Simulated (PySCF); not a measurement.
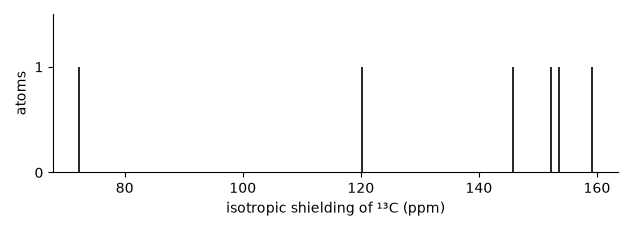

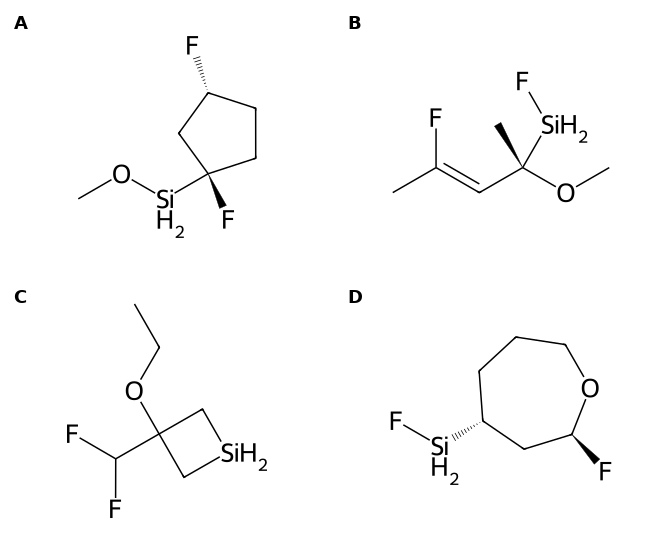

The sticks are computed shieldings of one of the molecules, for one fixed geometry (GFN2-xTB) with near-equal lines merged to their mean. Low shielding means a high chemical shift. Method: GIAO PBE0/pcSseg-1 NMR shielding, non-relativistic, gas phase (PySCF 2.14.0).

**Which molecule gives this pattern?**

D, `F[SiH2][C@@H]1CCCO[C@@H](F)C1`. Its 6 C atoms give lines at 72.2, 120.2, 145.8, 152.2, 153.5, 159.2 ppm.

The geometry is semi-empirical. Around Si such bond lengths and angles can be off by a tenth of an ångström or more and by several degrees, and values that hang on the shape move with them.

Run times: 4 timed runs behind this (PBE0/pcSseg-1 NMR shielding; inputs of 22 atoms) took 2.4 to 3.1 min of wall time each, on one thread of Intel Xeon at 2.5 GHz. The hosts were shared with other jobs.
